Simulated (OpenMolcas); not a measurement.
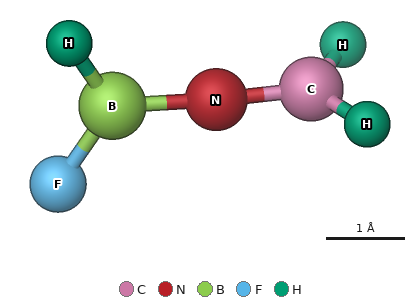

Figure 1. The structure (ball-and-stick view, seen at a tilt). Bond lengths as drawn: B–F 1.34 Å, B–H 1.17 Å, B–N 1.35 Å, C–H 1.09 Å and C–N 1.24 Å.

CH3BFN: excited-state calculation (part 1 of 2)

System: CH3BFN.
Method: CASSCF/ANO-XS-VDZ (OpenMolcas 26.06).

The geometry comes from this level: GFN2-xTB.

## Input
```
>>> EXPORT MOLCAS_PRINT=2

&GATEWAY
 Coord
 7
 angstrom
 C       -0.834300       0.998700       0.070240
 N       -0.041970       0.053820      -0.016830
 B        0.822140      -0.985860      -0.032830
 F        1.265480      -1.459630      -1.199990
 H       -1.912580       0.842590       0.077400
 H       -0.488630       2.029820       0.137950
 H        1.189870      -1.479450       0.964070
 Basis = ANO-XS-VDZ
 Group = NoSym
 RICD

&SEWARD

&RASSCF
 FileOrb = $CurrDir/step1.UnaOrb
 Spin = 1
 Nactel = 4 0 0
 Inactive = 13
 Ras2 = 4
 CIRoot = 3 3 1
 OrbListing = Nothing
```

Machine: 1 thread of Intel Xeon @ 2.90GHz (Ice Lake), 192 GiB of memory available, shared host.

Command:
```bash
export MOLCAS_MEM=1860
pymolcas step2.input > step2.log
```

## Output
```
--- Start Module: gateway ---

                                              &GATEWAY

                       available to each process: 1.9 GB of memory, 1 thread

++    Symmetry information:
      ---------------------

                    Character Table for C1

                             E
                    a        1  x, y, xy, Rz, z, xz, Ry, yz, Rx, I
--

++    Basis set information:
      ----------------------

      Basis set label: C.ANO-XS...3S2P.

      Electronic valence basis set:
      ------------------
      Associated Effective Charge   6.000000 au
      Associated Actual Charge      6.000000 au
      Nuclear Model: Finite nucleus - Gaussian distribution
        Gaussian exponent, Xi/bohr**(-2):  6.80775E+08

      Shell  nPrim  nBasis  Cartesian Spherical Contaminant
         s       8       3        X
         p       4       2        X

      Basis set label: N.ANO-XS...3S2P.

      Electronic valence basis set:
      ------------------
      Associated Effective Charge   7.000000 au
      Associated Actual Charge      7.000000 au
      Nuclear Model: Finite nucleus - Gaussian distribution
        Gaussian exponent, Xi/bohr**(-2):  6.28656E+08

      Shell  nPrim  nBasis  Cartesian Spherical Contaminant
         s       8       3        X
         p       4       2        X

      Basis set label: B.ANO-XS...3S2P.

      Electronic valence basis set:
      ------------------
      Associated Effective Charge   5.000000 au
      Associated Actual Charge      5.000000 au
      Nuclear Model: Finite nucleus - Gaussian distribution
        Gaussian exponent, Xi/bohr**(-2):  7.11787E+08

      Shell  nPrim  nBasis  Cartesian Spherical Contaminant
         s       8       3        X
         p       4       2        X

      Basis set label: F.ANO-XS...3S2P.

      Electronic valence basis set:
      ------------------
      Associated Effective Charge   9.000000 au
      Associated Actual Charge      9.000000 au
      Nuclear Model: Finite nucleus - Gaussian distribution
        Gaussian exponent, Xi/bohr**(-2):  5.35469E+08

      Shell  nPrim  nBasis  Cartesian Spherical Contaminant
         s       8       3        X
         p       4       2        X

      Basis set label: H.ANO-XS...2S.

      Electronic valence basis set:
      ------------------
      Associated Effective Charge   1.000000 au
      Associated Actual Charge      1.000000 au
      Nuclear Model: Finite nucleus - Gaussian distribution
        Gaussian exponent, Xi/bohr**(-2):  2.12482E+09

      Shell  nPrim  nBasis  Cartesian Spherical Contaminant
         s       4       2        X
--

++    Molecular structure info:
      -------------------------

                    ************************************************
                    **** Cartesian Coordinates / bohr, angstrom ****
                    ************************************************

     Center  Label                x              y              z                     x              y              z
        1      C1              -1.576599       1.887269       0.132734             -0.834300       0.998700       0.070240
        2      N2              -0.079312       0.101705      -0.031804             -0.041970       0.053820      -0.016830
        3      B3               1.553619      -1.863005      -0.062040              0.822140      -0.985860      -0.032830
        4      F4               2.391411      -2.758301      -2.267652              1.265480      -1.459630      -1.199990
        5      H5              -3.614252       1.592264       0.146265             -1.912580       0.842590       0.077400
        6      H6              -0.923377       3.835804       0.260688             -0.488630       2.029820       0.137950
        7      H7               2.248528      -2.795755       1.821828              1.189870      -1.479450       0.964070

                    ***************************************
                    *    InterNuclear Distances / bohr    *
                    ***************************************

               1 C1            2 N2            3 B3            4 F4            5 H5            6 H6
    1 C1       0.000000
    2 N2       2.336061        0.000000
    3 B3       4.888841        2.554891        0.000000
    4 F4       6.564166        4.391255        2.523524        0.000000
    5 H5       2.058943        3.840479        6.220063        7.798872        0.000000
    6 H6       2.059091        3.839465        6.222226        7.801445        3.505335        0.000000
    7 H7       6.278165        4.153320        2.214019        4.092147        7.512285        7.515033

               7 H7
    7 H7       0.000000

                    *******************************************
                    *    InterNuclear Distances / angstrom    *
                    *******************************************

               1 C1            2 N2            3 B3            4 F4            5 H5            6 H6
    1 C1       0.000000
    2 N2       1.236190        0.000000
    3 B3       2.587063        1.351990        0.000000
    4 F4       3.473607        2.323752        1.335392        0.000000
    5 H5       1.089545        2.032294        3.291515        4.126985        0.000000
    6 H6       1.089624        2.031757        3.292660        4.128347        1.854943        0.000000
    7 H7       3.322262        2.197842        1.171608        2.165471        3.975330        3.976784

               7 H7
    7 H7       0.000000

                    **************************************
                    *    Valence Bond Angles / degree    *
                    **************************************
                          Atom centers                 Phi
                      2 N2       1 C1       5 H5       121.69
                      2 N2       1 C1       6 H6       121.62
                      5 H5       1 C1       6 H6       116.69
                      1 C1       2 N2       3 B3       176.63
                      2 N2       3 B3       4 F4       119.69
                      2 N2       3 B3       7 H7       120.96
                      4 F4       3 B3       7 H7       119.34

           ***************************************************************
           *              Valence Dihedral Angles / degree               *
           ***************************************************************
                    Atom centers                       Phi1     Phi2     Theta
           3 B3       2 N2       1 C1       5 H5        176.63   121.69   -87.79
           3 B3       2 N2       1 C1       6 H6        176.63   121.62    92.56
           1 C1       2 N2       3 B3       4 F4        176.63   119.69   177.63
           1 C1       2 N2       3 B3       7 H7        176.63   120.96    -2.39
--

            Nuclear Potential Energy             99.25918006 au

--- Stop Module: gateway /rc=_RC_ALL_IS_WELL_ ---

--- Start Module: seward ---

                                              &SEWARD

                       available to each process: 1.9 GB of memory, 1 thread

               SEWARD will generate:
                  Multipole Moment integrals up to order  2
                  Kinetic Energy integrals
                  Nuclear Attraction integrals (finite nuclei - Gaussian type)
                  One-Electron Hamiltonian integrals
                  Velocity integrals
                  Orbital angular momentum around (  0.6810  -0.7824  -0.6839 )
                  Velocity quadrupole around (  0.6810  -0.7824  -0.6839 )
                  RI decomposed two-electron repulsion integrals stored Cholesky style
                   - acCD auxiliary basis
                   - CD Threshold:   1.00E-04

                   Integrals are discarded if absolute value <: 1.00E-14
                   Integral cutoff threshold is set to       <: 1.00E-16

            Nuclear Potential Energy             99.25918006 au

      Basis set specifications :
      Symmetry species         a
      Basis functions           42

--- Stop Module: seward /rc=_RC_ALL_IS_WELL_ ---

--- Start Module: rasscf ---

                                              &RASSCF

                       available to each process: 1.9 GB of memory, 1 thread

      Header of the ONEINT file:
      --------------------------

      OrdInt status: non-squared

      Cartesian coordinates in angstrom:
      -----------------------------------------------------
      No.  Label        X            Y            Z
      -----------------------------------------------------
       1   C1        -0.83430000   0.99870000   0.07024000
       2   N2        -0.04197000   0.05382000  -0.01683000
       3   B3         0.82214000  -0.98586000  -0.03283000
       4   F4         1.26548000  -1.45963000  -1.19999000
       5   H5        -1.91258000   0.84259000   0.07740000
       6   H6        -0.48863000   2.02982000   0.13795000
       7   H7         1.18987000  -1.47945000   0.96407000
      -----------------------------------------------------
      Nuclear repulsion energy =   99.25918006

++    Wave function specifications:
      -----------------------------

      Number of closed shell electrons          26
      Number of electrons in active shells       4
      Max number of holes in RAS1 space          0
      Max nr of electrons in RAS3 space          0
      Number of inactive orbitals               13
      Number of active orbitals                  4
      Number of secondary orbitals              25
      Spin quantum number                      0.0
      State symmetry                             1
--

++    Orbital specifications:
      -----------------------

      Symmetry species                           1
                                                 a
      Frozen orbitals                            0
      Inactive orbitals                         13
      Active orbitals                            4
      RAS1 orbitals                              0
      RAS2 orbitals                              4
      RAS3 orbitals                              0
      Secondary orbitals                        25
      Deleted orbitals                           0
      Number of basis functions                 42
--

++    CI expansion specifications:
      ----------------------------

      Number of CSFs                            20
      Number of spin combinations               21
      Number of determinants                    36
      Number of root(s) required                 3
      Root chosen for geometry opt.              3
      CI roots used                              1     2     3
      weights                                0.333 0.333 0.333
      highest root included in the CI            3
      max. size of the explicit Hamiltonian     20
--

++    Optimization specifications:
      ----------------------------

      RASSCF algorithm: LK RI/DF
      Maximum number of macro iterations       200
      Maximum number of SX iterations          100
      Threshold for RASSCF energy            1.000E-08
      Threshold for max MO rotation          1.000E-01
      Threshold for max BLB element          1.000E-04
      Level shift parameter                  5.000E-01
      Make Quasi-Newton update
--

      The MO-coefficients are taken from the file:
      step1.UnaOrb
      Title:UHF natural orbitals

      Total molecular charge    0.00

      ************************************************************************************************************************
      *                                            Wave function control section                                             *
      ************************************************************************************************************************

                                         RASSCF iterations: Energy and convergence statistics
                                         ----------------------------------------------------
```

Run time: the OpenMolcas run behind this (7 atoms in its input) needed 9.3 s on one thread of Intel Xeon Platinum 8375C (Ice Lake). The machine was shared with other jobs, which can slow a run.
